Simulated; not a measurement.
Run report: Ge$_{2}$Se$_{3}$, single-point calculation

Ge$_{2}$Se$_{3}$ (R-3m, 5 atoms in the cell), computed with DFT PBE, scalar-relativistic, plane waves, PAW, no spin polarisation.

The structure was made by swapping elements on the sites of another compound; it need not be a known phase. It belongs to a series of runs on one base structure; here: tetradymite type (R-3m, No. 166). Figures and captions count atoms from 1; the log counts them from 0 in places.

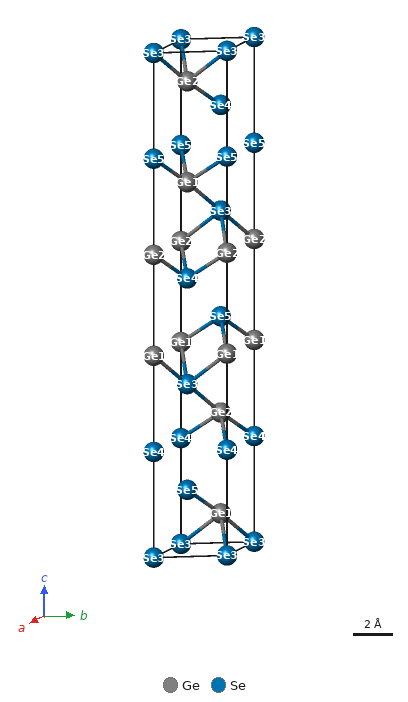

*The structure as given in the input (ball-and-stick view of the cell 3 times as large as that of the calculation, set on its symmetry axes, seen slightly off an axis; atoms are numbered from 1 in the order of the input).*

Near neighbours in the crystal (not all of them lie inside the picture): Ge has 6 Se at 2.71 to 2.86 Å; Se has 6 Ge at 2.86 Å; Se has 3 Ge at 2.71 Å.

**Results in brief**

| quantity | value |
| --- | --- |
| outcome | converged |
| space group (tolerance 0.01 Å) | R-3m (166) |
| electrons treated | 76 |
| free energy | −24997.8719 eV |
| Fermi energy | 8.483 eV |
| gap on the k-point mesh | none (metallic) |
| pressure | −3.10 GPa |
| largest force (length of the vector) | 0.882 eV/Å |
| hardware | 1 thread of Intel Xeon (Sapphire Rapids), 176 GiB of memory available, shared host |
| wall time | 7.7 s |
| peak memory | 0.48 GiB |

**Input**
```yaml
crystal:
  lattice:
    - [1.930206067, 1.1144049924, 8.9474842286]
    - [-1.930206067, 1.1144049924, 8.9474842286]
    - [0.0, -2.2288099847, 8.9474842286]
  atoms:
    - { symbol: Ge, position: [0.4, 0.4, 0.4] }
    - { symbol: Ge, position: [0.6, 0.6, 0.6] }
    - { symbol: Se, position: [0.0, 0.0, 0.0] }
    - { symbol: Se, position: [0.2095, 0.2095, 0.2095] }
    - { symbol: Se, position: [0.7905, 0.7905, 0.7905] }
basis:
  ecutwfc: 420
kpoints:
  mp_grid: { grid: [6, 6, 6] }
hamiltonian:
  xc: pbe
scf:
  occupations: { method: gaussian, width: 0.1 }
  lower_state_search: "off"
output:
  forces: true
  stress: true
  eigenvalues: true
```

Launched with:
```bash
dft run input.yaml --threads 1 --pin off --max-ram 2560MiB --backend cpu --events-out ev --progress --plain --runs-dir out
```

**What the program printed**
```
basis.fft_grid_basis auto: the FFT boxes are laid along the combinations [[1, 0, -1], [0, 1, -1], [0, 0, 1]] of the cell's own vectors, 3.860, 3.860 and 9.221 Å long. The dense box has 27×27×64 points. Along the cell's own vectors, as sized, it would have 64×64×64, 5.62 times as many. Of the 12 symmetry operations that the crystal satisfies within crystal.symmetry.tolerance (time reversal apart; of a slab, those that keep its plane) the dense box along the cell's own vectors carries 12, and the one as laid loses 8 of those. basis.fft_grid_basis: typed keeps the cell's own vectors: state it where this run's energies or levels are differenced outside the engine with another run's, or held beside a run that keeps those vectors.
Engine: dft, x86_64-unknown-linux-gnu
Pseudopotentials: kind: paw
Pseudopotential: Ge, paw, valence charge 14, recommended cutoff 420 eV (normal), Ge.paw
Pseudopotential: Se, paw, valence charge 16, recommended cutoff 420 eV (normal), Se.paw
Functional definition: PBE
  parameter kappa = 0.804
  parameter beta = 0.06672455060314922
  exchange = pbe_x(kappa = kappa, mu = beta*pi^2/3)
  correlation = pbe_c(beta = beta)
Crystal: 5 atoms, lattice volume = 115.478 Å³
Basis set: ecut = 420 eV, 2279 PW (Γ), FFT grids on a1−a3, a2−a3, a3, exchange–correlation on 54×54×128 points (8 copies of the dense FFT grid, shifted against one another)
Bands: 46, of which v1, the nominal top of the filled ones, is band 38 counted from 1 (37 counted from 0)
Symmetry: 12 space group operations
Space group: R-3m (ITA 166), of the structure as read, at distance tolerance 4.9e-5 Å
k-points: 32 of 216
Non-local potential: Ge, projectors of the file, l = 0: 2, l = 1: 2, l = 2: 3, l = 3: 1
Non-local potential: Se, projectors of the file, l = 0: 2, l = 1: 2, l = 2: 3, l = 3: 1
PAW form: soft (Blöchl's): semilocal exchange-correlation on the pseudo side does not see the compensation charge
PAW one-centre angular grid: Ge, 590 points (default); XC on 64 Gauss nodes
PAW one-centre angular grid: Se, 590 points (default); XC on 64 Gauss nodes
Initial density: superposition of atomic densities (neutral atoms: chi_scale 0, normalization atom), corrected by the library's trained network
Initial wavefunctions: pseudopotential atomic-orbital guess
Functional: x = pbe(κ = 0.804, μ = 0.2195149727645171), c = pbe(β = 0.06672455060314922)
SCF iter   1: F=—  HF=-24997.874423 eV  |F-HF|=—  |Δ(HF+E_count)|=         —  Δρ=2.03e-3  dr2=7.79e-3  ethr=1.77e-3  ⟨swp⟩=6.2  Hψ=5240  notcnv=0  defer=13
preconditioner: auto → LDOS  [metal: Δε(μ)=0.062 eV  Ē_g=9.404 eV  σ=0.100 eV  W_gap=0.34  n_scr=36 (ndim 8)  ℏωp=17.6 eV  f_vac=0.017  D(μ)=1.73/eV (n_scr^D=4)  β→1.0]
SCF iter   2: F=—  HF=-24997.872250 eV  |F-HF|=—  |Δ(HF+E_count)|=   2.17e-3  Δρ=7.69e-4  dr2=1.53e-3  ethr=1.03e-5  ⟨swp⟩=2.0  Hψ=2143  notcnv=0  defer=16
SCF iter   3: F=—  HF=-24997.871914 eV  |F-HF|=—  |Δ(HF+E_count)|=   3.35e-4  Δρ=1.53e-4  dr2=3.86e-5  ethr=2.02e-6  ⟨swp⟩=2.2  Hψ=2415  notcnv=0  defer=16
SCF iter   4: F=—  HF=-24997.871900 eV  |F-HF|=—  |Δ(HF+E_count)|=   1.42e-5  Δρ=5.11e-5  dr2=5.54e-6  ethr=5.09e-8  ⟨swp⟩=2.0  Hψ=2646  notcnv=0  defer=16
SCF iter   5: F=—  HF=-24997.871899 eV  |F-HF|=—  |Δ(HF+E_count)|=   1.08e-6  Δρ=1.68e-5  dr2=4.94e-7  ethr=7.29e-9  ⟨swp⟩=2.0  Hψ=2444  notcnv=0  defer=16
SCF iter   6: F=-24997.871899 eV  HF=-24997.871899 eV  |F-HF|=1.19e-8  |Δ(HF+E_count)|=   8.72e-8  Δρ=2.89e-6  dr2=1.34e-8  ethr=1.32e-10  ⟨swp⟩=7.7  Hψ=6332  notcnv=0
SCF 1 converged in 6 iterations: F = -24997.871899 eV  dr2 = 1.34e-8
  greatest PAW one-centre occupation: 1.000 electrons in one spin orbital (limit 2), on the Se atom at site 4 (counted from 0), in its partial waves of l = 2
SCF converged after 6 iterations
Free energy (F): -24997.871899 eV
Harris-Foulkes:  -24997.871899 eV  (|F-HF|=1.19e-8)
Internal energy: -24997.863073 eV  (E = F + TS)
E sigma→0 (E₀):  -24997.867486 eV
Entropy (-TS):   -0.008826 eV (-1.765 meV/atom)
Fermi energy:    8.482764 eV
--- Per-component energies (eV) ---
  E_band       = -1421.137127
  E_kinetic    = 569.056562
  E_local      = -11565.163891  (includes V_loc(G=0)·N_el)
  E_nonlocal   = -954.744942
  E_hartree    = 5454.126012
  E_xc         = -460.461152
  E_vxc        = -419.147246  (∫ρ·V_xc dr)
  E_paw        = -9768.360076  (= ΣΔE_a)
  E_vpaw       = 40.610628  (= ΣTr[D̂ρ^β])
  E_aug_tail   = -0.001138  (compensation charges beyond the density's cutoff)
  E_ewald      = -8272.314448
  E_smearing   = -0.008826  (= −TS)
  E_closure    = 0.000000  (closes the sum)
  Σ components = -24997.871899   (vs F -24997.871899, Δ=0.00e0)
--- Forces (eV/Å), atoms counted from 1 ---
  atom   1  Ge     0.00000000     0.00000000     0.42488689
  atom   2  Ge     0.00000000    -0.00000000    -0.42488689
  atom   3  Se    -0.00000000    -0.00000000    -0.00000000
  atom   4  Se     0.00000000     0.00000000     0.88230565
  atom   5  Se     0.00000000    -0.00000000    -0.88230565
  max |Σ_I F_I| component: 2.31e-18 eV/Å
--- Stress (GPa, compression-positive) ---
       -2.312298       0.000000      -0.000000
        0.000000      -2.312298      -0.000000
       -0.000000      -0.000000      -4.663411
  P = ⅓ Tr σ = -3.0960 GPa (-30.960 kbar)
--- Band table (eV; the first three rows and the last of 32) ---
  k-point 0: bands = ["-39.0837", "-39.0829", "-39.0799", "-39.0799", "-39.0773", "-39.0773", "-39.0691", "-39.0679", "-39.0679", "-39.0653", "-39.0653", "-39.0653", "-39.0653", "-39.0641", "-39.0641", "-16.1708", "-16.1708", "-16.1702", "-16.1702", "-16.1699", "-16.1691", "-16.1641", "-16.1641", "-16.1633", "-16.1633", "-5.7799", "-4.6703", "-4.5225", "0.9410", "1.8844", "7.1064", "7.1756", "7.1756", "7.2978", "7.2978", "7.3055", "7.8136", "7.8136", "9.9934", "10.1998", "10.8540", "10.8540", "12.1066", "12.5049", "12.5049", "15.1245"]
  k-point 1: bands = ["-39.0837", "-39.0829", "-39.0800", "-39.0798", "-39.0774", "-39.0772", "-39.0691", "-39.0680", "-39.0679", "-39.0654", "-39.0653", "-39.0651", "-39.0650", "-39.0641", "-39.0640", "-16.1728", "-16.1718", "-16.1704", "-16.1697", "-16.1688", "-16.1681", "-16.1642", "-16.1636", "-16.1627", "-16.1622", "-5.5245", "-4.5487", "-4.2866", "0.8745", "1.7972", "5.4263", "5.7169", "6.1150", "6.4828", "7.1110", "7.7233", "8.0988", "8.3230", "8.9471", "11.2911", "11.5430", "11.6365", "12.1657", "12.3455", "13.2608", "14.1967"]
  k-point 2: bands = ["-39.0835", "-39.0830", "-39.0802", "-39.0795", "-39.0777", "-39.0771", "-39.0690", "-39.0680", "-39.0680", "-39.0655", "-39.0652", "-39.0651", "-39.0647", "-39.0641", "-39.0638", "-16.1768", "-16.1750", "-16.1705", "-16.1691", "-16.1681", "-16.1668", "-16.1638", "-16.1627", "-16.1595", "-16.1592", "-4.8451", "-4.2145", "-3.8618", "0.4569", "1.2868", "3.7694", "4.9515", "5.2401", "5.8950", "6.2339", "6.8210", "7.4894", "7.7624", "9.1617", "10.7705", "11.3894", "11.9580", "12.7358", "13.4360", "13.4937", "14.4148"]
  k-point 31: bands = ["-39.0837", "-39.0829", "-39.0799", "-39.0799", "-39.0773", "-39.0773", "-39.0691", "-39.0679", "-39.0679", "-39.0653", "-39.0653", "-39.0653", "-39.0653", "-39.0641", "-39.0641", "-16.1708", "-16.1708", "-16.1702", "-16.1702", "-16.1699", "-16.1692", "-16.1641", "-16.1641", "-16.1633", "-16.1633", "-5.4618", "-5.4445", "-3.9549", "0.2290", "2.8518", "5.8784", "7.1467", "7.1467", "7.4156", "7.4156", "7.6848", "7.6848", "8.5981", "9.0734", "10.8107", "11.2606", "11.2606", "11.9721", "11.9721", "12.0760", "14.7582"]
```

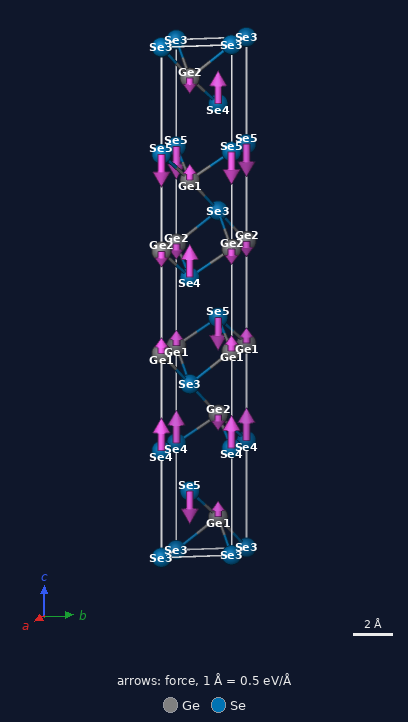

*Forces on the atoms as pink arrows (ball-and-stick view of the cell 3 times as large as that of the calculation, set on its symmetry axes, seen slightly off an axis; atoms are numbered from 1 in the order of the input).*

The largest act on Se4, Se5 (0.88 eV/Å); Ge1, Ge2 (0.42 eV/Å). The geometry is not a stationary point of this energy.

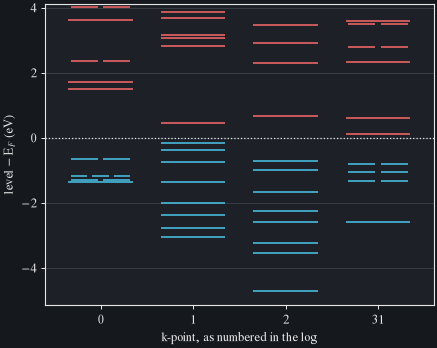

*Kohn–Sham levels near the Fermi level (dotted) at the few k-points that the log prints; levels within 0.02 eV of each other stand side by side.*

The system is metallic on the full mesh.
